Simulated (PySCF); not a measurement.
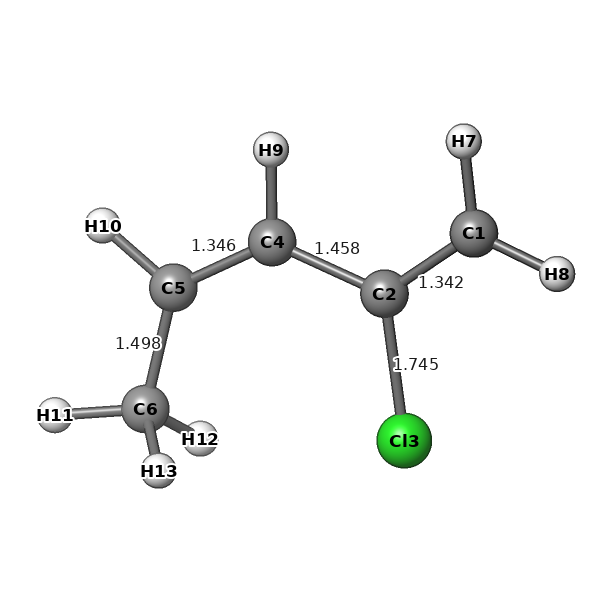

Bond lengths are marked in Å; every bond is drawn as one stick. The geometry was computed by an optimisation with PBE0-D3(BJ)/def2-SVP. No frequency run is at hand to confirm it as a minimum.

Which of the marked bonds are single, double, triple or aromatic?

C1–C2 double; C2–Cl3 single; C2–C4 single; C4–C5 double; C5–C6 single.

Give the structure as SMILES.

C=C(Cl)/C=C\C

Cost: the PBE0-D3(BJ)/def2-SVP geometry optimisation behind this (13 atoms in its input) took 36 s on one thread (processor not recorded).
